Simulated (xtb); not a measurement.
# Energy and gradient calculation of C$_{3}$H$_{9}$NOSi (charge +1)

The run: energy and gradient calculation of C$_{3}$H$_{9}$NOSi, charge +1, multiplicity 2. Method and program: GFN2-xTB (xtb 6.7.1).

The geometry is that of the parent species in another charge or spin state. The geometry comes from this level: GFN2-xTB.

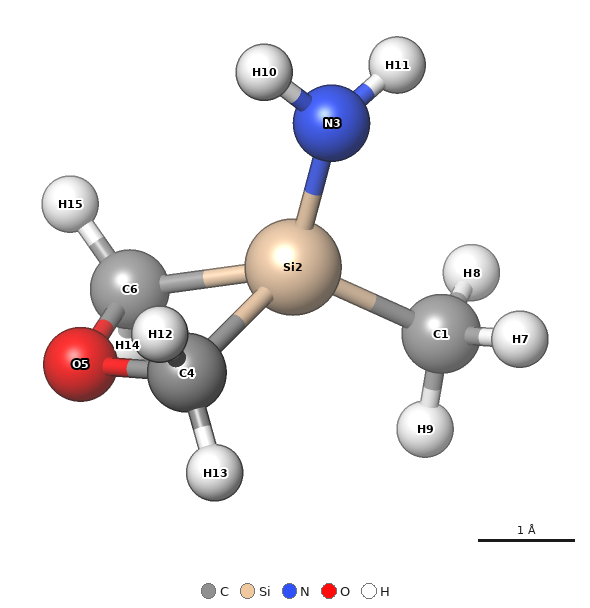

Fig. 1: The structure (ball-and-stick view, seen at a tilt; atoms are numbered from 1 in the order of the input).

Results in brief

```tsv
quantity	value
outcome	converged
electrons treated	35
total energy	−19.209541 hartree
dispersion energy	−0.007705 hartree
basis functions	39
largest force	1.907 eV/Å
hardware	1 thread of Intel Xeon (Emerald Rapids), 450 GiB of memory available, shared host
peak memory	0.067 GiB
```

The input (struc.tmol)
```
$coord
     -1.935438599580     -1.436777669814      2.870758544964  c
      0.139669657871     -0.498358573586      0.112552087983  si
      2.152946076525     -2.959896926263     -0.566426508595  n
      1.797167339042      2.728273195167      0.019539768129  c
      0.338223181786      3.553743360926     -2.111315409999  o
     -1.338644192162      1.474874548487     -2.577850995647  c
     -0.783593834837     -2.046025372394      4.452950640068  h
     -3.167672313665     -2.992948236182      2.356431785625  h
     -3.112926947835      0.116860663547      3.503079803525  h
      3.393173332117     -2.822154789039     -2.004016760643  h
      1.589391951639     -4.759520909266     -0.326204523633  h
      3.808270572652      2.743995716524     -0.452192564362  h
      1.509343153000      4.010698035122      1.613580446034  h
     -3.301616101379      2.092814991239     -2.375990451014  h
     -1.088349966956      0.794440862793     -4.514876965172  h
$end
```

Launched with:
```bash
xtb --gfn 2 -c 1 --uhf 1 --json --grad -- struc.tmol > run.log 2> xtb.err
```

The program's output
```
* xtb version 6.7.1
   ID    Z sym.   atoms
    1    6 c      1, 4, 6
    2   14 si     2
    3    7 n      3
    4    8 o      5
    5    1 h      7-15

           -------------------------------------------------
          |                Calculation Setup                |
           -------------------------------------------------

          program call               : xtb --gfn 2 -c 1 --uhf 1 --json --grad -- struc.tmol
          coordinate file            : struc.tmol
          omp threads                :                     1

           -------------------------------------------------
          |                 G F N 2 - x T B                 |
           -------------------------------------------------

      * Hamiltonian:
        H0-scaling (s, p, d)           1.850000    2.230000    2.230000
        zeta-weighting                 0.500000
      * Dispersion:
        s8                             2.700000
        a1                             0.520000
        a2                             5.000000
        s9                             5.000000
      * Repulsion:
        kExp                           1.500000    1.000000
        rExp                           1.000000
      * Coulomb:
        alpha                          2.000000
        third order                    shell-resolved
        anisotropic                    true
        a3                             3.000000
        a5                             4.000000
        cn-shift                       1.200000
        cn-exp                         4.000000
        max-rad                        5.000000

          ...................................................
          :                      SETUP                      :
          :.................................................:
          :  # basis functions                  39          :
          :  # atomic orbitals                  38          :
          :  # shells                           22          :
          :  # electrons                        35          :
          :  max. iterations                   250          :
          :  Hamiltonian                  GFN2-xTB          :
          :  restarted?                      false          :
          :  GBSA solvation                  false          :
          :  PC potential                    false          :
          :  electronic temp.          300.0000000     K    :
          :  accuracy                    1.0000000          :
          :  -> integral cutoff          0.2500000E+02      :
          :  -> integral neglect         0.1000000E-07      :
          :  -> SCF convergence          0.1000000E-05 Eh   :
          :  -> wf. convergence          0.1000000E-03 e    :
          :  Broyden damping             0.4000000          :
          :  net charge                          1          :
          :  unpaired electrons                  1          :
          ...................................................

 iter      E             dE          RMSdq      gap      omega  full diag
   1    -19.1317414 -0.191317E+02  0.562E+00    5.85       0.0  T
   2    -19.2549459 -0.123204E+00  0.402E+00    4.13       1.0  T
   3    -19.3897372 -0.134791E+00  0.297E+00    6.03       1.0  T
   4    -19.4176254 -0.278882E-01  0.187E+00    5.88       1.0  T
   5    -19.3637481  0.538773E-01  0.239E+00    6.00       1.0  T
   6    -19.3980300 -0.342818E-01  0.178E+00    6.14       1.0  T
   7    -19.4097149 -0.116850E-01  0.137E+00    5.94       1.0  T
   8    -19.4250822 -0.153673E-01  0.524E-01    5.94       1.0  T
   9    -19.4254116 -0.329396E-03  0.505E-01    5.98       1.0  T
  10    -19.4264954 -0.108376E-02  0.254E-01    5.95       1.0  T
  11    -19.4268698 -0.374383E-03  0.227E-01    5.95       1.0  T
  12    -19.4270083 -0.138500E-03  0.107E-01    5.96       1.0  T
  13    -19.4270920 -0.837750E-04  0.957E-02    5.95       1.0  T
  14    -19.4270944 -0.235253E-05  0.808E-02    5.96       1.0  T
  15    -19.4271508 -0.563880E-04  0.173E-02    5.95       1.5  T
  16    -19.4271438  0.696728E-05  0.293E-02    5.95       1.0  T
  17    -19.4271503 -0.647894E-05  0.130E-02    5.95       2.0  T
  18    -19.4271517 -0.143207E-05  0.298E-03    5.95       8.7  T
  19    -19.4271518 -0.685354E-07  0.165E-03    5.95      15.7  T
  20    -19.4271518 -0.345156E-07  0.528E-04    5.95      48.9  T
  21    -19.4271518 -0.169937E-08  0.214E-04    5.95     120.7  T

   *** convergence criteria satisfied after 21 iterations ***

         #    Occupation            Energy/Eh            Energy/eV
      -------------------------------------------------------------
         1        2.0000           -0.9699749             -26.3944
       ...           ...                  ...                  ...
        12        2.0000           -0.6505286             -17.7018
        13        2.0000           -0.6407355             -17.4353
        14        2.0000           -0.6336621             -17.2428
        15        2.0000           -0.6144958             -16.7213
        16        1.9996           -0.5949435             -16.1892
        17        1.5543           -0.5877305             -15.9930
        18        1.4461           -0.5873179             -15.9817 (HOMO)
        19                         -0.3684950             -10.0273 (LUMO)
        20                         -0.3439065              -9.3582
        21                         -0.3290243              -8.9532
        22                         -0.2612152              -7.1080
        23                         -0.2147087              -5.8425
       ...                                ...                  ...
        38                          0.4456486              12.1267
      -------------------------------------------------------------
                  HL-Gap            0.2188229 Eh            5.9545 eV
             Fermi-level           -0.5327149 Eh          -14.4959 eV

 SCC (total)                   0 d,  0 h,  0 min,  0.013 sec
 SCC setup                      ...        0 min,  0.000 sec (  0.714%)
 Dispersion                     ...        0 min,  0.000 sec (  0.777%)
 classical contributions        ...        0 min,  0.000 sec (  0.200%)
 integral evaluation            ...        0 min,  0.002 sec ( 11.772%)
 iterations                     ...        0 min,  0.008 sec ( 63.197%)
 molecular gradient             ...        0 min,  0.003 sec ( 22.327%)
 printout                       ...        0 min,  0.000 sec (  0.915%)

         :::::::::::::::::::::::::::::::::::::::::::::::::::::
         ::                     SUMMARY                     ::
         :::::::::::::::::::::::::::::::::::::::::::::::::::::
         :: total energy             -19.209541104421 Eh    ::
         :: gradient norm              0.054222735815 Eh/a0 ::
         :: HOMO-LUMO gap              5.954473049177 eV    ::
         ::.................................................::
         :: SCC energy               -19.427112076210 Eh    ::
         :: -> isotropic ES            0.117161866860 Eh    ::
         :: -> anisotropic ES         -0.007334873162 Eh    ::
         :: -> anisotropic XC          0.006397826566 Eh    ::
         :: -> dispersion             -0.007704796192 Eh    ::
         :: repulsion energy           0.217570971789 Eh    ::
         :: add. restraining           0.000000000000 Eh    ::
         :: total charge               1.000000000158 e     ::
         :::::::::::::::::::::::::::::::::::::::::::::::::::::

           -------------------------------------------------
          |                Property Printout                |
           -------------------------------------------------

    * Orbital Energies and Occupations

         #    Occupation            Energy/Eh            Energy/eV
      -------------------------------------------------------------
         1        2.0000           -0.9699749             -26.3944
       ...           ...                  ...                  ...
         6        2.0000           -0.7364800             -20.0406
         7        2.0000           -0.7327774             -19.9399
         8        2.0000           -0.7196401             -19.5824
         9        2.0000           -0.7136838             -19.4203
        10        2.0000           -0.7074266             -19.2501
        11        2.0000           -0.6691551             -18.2086
        12        2.0000           -0.6505286             -17.7018
        13        2.0000           -0.6407355             -17.4353
        14        2.0000           -0.6336621             -17.2428
        15        2.0000           -0.6144958             -16.7213
        16        1.9996           -0.5949435             -16.1892
        17        1.5543           -0.5877305             -15.9930
        18        1.4461           -0.5873179             -15.9817 (HOMO)
        19                         -0.3684950             -10.0273 (LUMO)
        20                         -0.3439065              -9.3582
        21                         -0.3290243              -8.9532
        22                         -0.2612152              -7.1080
        23                         -0.2147087              -5.8425
        24                         -0.1838452              -5.0027
        25                         -0.1044445              -2.8421
        26                         -0.0996556              -2.7118
        27                         -0.0147789              -0.4022
        28                          0.0093100               0.2533
        29                          0.0187278               0.5096
       ...                                ...                  ...
        38                          0.4456486              12.1267
      -------------------------------------------------------------
                  HL-Gap            0.2188229 Eh            5.9545 eV
             Fermi-level           -0.5327149 Eh          -14.4959 eV

     #   Z          covCN         q      C6AA      α(0)
     1   6 c        3.651    -0.219    25.232     7.215
     2  14 si       3.550     0.569    97.343    19.005
     3   7 n        2.541    -0.331    28.558     7.936
     4   6 c        3.654    -0.029    21.402     6.642
     5   8 o        1.807    -0.219    17.609     5.667
     6   6 c        3.651    -0.017    21.199     6.613
     7   1 h        0.925     0.104     1.746     2.066
     8   1 h        0.925     0.099     1.798     2.097
     9   1 h        0.925     0.102     1.765     2.078
    10   1 h        0.861     0.229     0.970     1.543
    11   1 h        0.861     0.227     0.979     1.550
    12   1 h        0.924     0.124     1.581     1.966
    13   1 h        0.924     0.117     1.641     2.003
    14   1 h        0.924     0.126     1.563     1.955
    15   1 h        0.924     0.118     1.630     1.997

 Mol. C6AA /au·bohr⁶  :       1964.551990
 Mol. C8AA /au·bohr⁸  :      57549.001164
 Mol. α(0) /au        :         70.332535

Wiberg/Mayer (AO) data.
largest (>0.10) Wiberg bond orders for each atom

 ---------------------------------------------------------------------------
     #   Z sym  total        # sym  WBO       # sym  WBO       # sym  WBO
 ---------------------------------------------------------------------------
     1   6 c    3.944 --     9 h    0.963     8 h    0.962     7 h    0.959
                             2 si   0.915
     2  14 si   3.624 --     3 n    1.231     1 c    0.915     4 c    0.731
                             6 c    0.670
     3   7 n    3.268 --     2 si   1.231    11 h    0.932    10 h    0.927
     4   6 c    3.754 --     5 o    1.021    13 h    0.926    12 h    0.915
                             2 si   0.731
     5   8 o    2.067 --     6 c    1.028     4 c    1.021
     6   6 c    3.696 --     5 o    1.028    15 h    0.928    14 h    0.920
                             2 si   0.670
     7   1 h    0.985 --     1 c    0.959
     8   1 h    0.988 --     1 c    0.962
     9   1 h    0.989 --     1 c    0.963
    10   1 h    0.947 --     3 n    0.927
    11   1 h    0.948 --     3 n    0.932
    12   1 h    0.940 --     4 c    0.915
    13   1 h    0.948 --     4 c    0.926
    14   1 h    0.944 --     6 c    0.920
    15   1 h    0.947 --     6 c    0.928
 ---------------------------------------------------------------------------

Topologies differ in total number of bonds
Writing topology from bond orders to xtbtopo.mol

molecular dipole:
                 x           y           z       tot (Debye)
 q only:        0.215      -0.924      -0.051
   full:        0.124      -0.614      -0.345       1.816
molecular quadrupole (traceless):
                xx          xy          yy          xz          yz          zz
 q only:        0.959      -1.083      -0.311      -0.779       2.414      -0.648
  q+dip:        1.110      -1.526      -0.560      -2.508       3.746      -0.550
   full:        0.480      -0.746       0.014      -1.643       3.197      -0.494

           -------------------------------------------------
          | TOTAL ENERGY              -19.209541104421 Eh   |
          | GRADIENT NORM               0.054222735815 Eh/α |
          | HOMO-LUMO GAP               5.954473049177 eV   |
           -------------------------------------------------

------------------------------------------------------------------------
------------------------------------------------------------------------
 total:
 *  cpu-time:     0 d,  0 h,  0 min,  0.024 sec
 * ratio c/w:     1.000 speedup
 SCF:
 *  cpu-time:     0 d,  0 h,  0 min,  0.013 sec
 * ratio c/w:     1.000 speedup
```

Standard error
```
normal termination of xtb
```

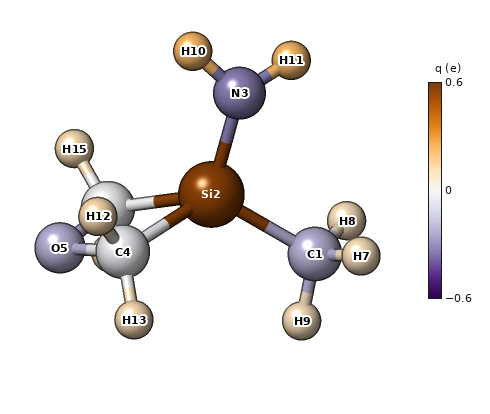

Fig. 2: Mulliken charges, as the colour of each atom (ball-and-stick view, seen at a tilt; atoms are numbered from 1 in the order of the input). By element: C −0.22 to −0.02, Si +0.57, N −0.33, O −0.22 and H +0.10 to +0.23 e.
